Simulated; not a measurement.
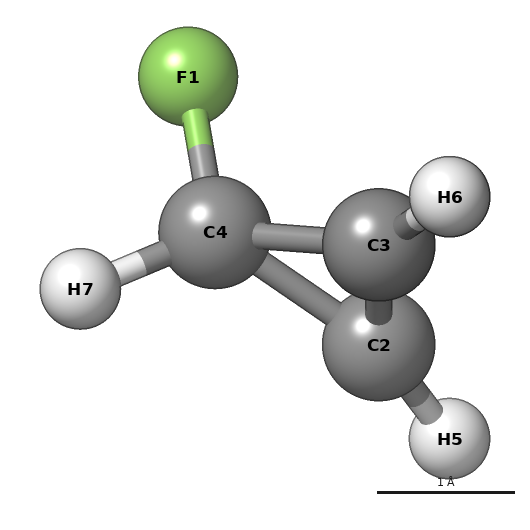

Orthographic view with a scale bar. The computed structure is the end point of a PBE-D4/def2-SVP optimisation. No frequency run is at hand to confirm it as a minimum.

Write Cartesian coordinates in Å in the frame of the picture: x to the right, y up, z towards the viewer, origin at the mean of the atomic positions.

```xyz
7
C3H3F
F   -0.86   1.35  -0.90
C    0.54  -0.62  -0.38
C    0.54   0.11   0.72
C   -0.67   0.21  -0.14
H    1.06  -1.31  -1.05
H    1.06   0.47   1.61
H   -1.66  -0.21   0.14
```

Run time: the run behind this (7 atoms in its input) needed 15 s of wall time on 2 threads of Arm Neoverse V1. The host was shared, and the program was a development build.
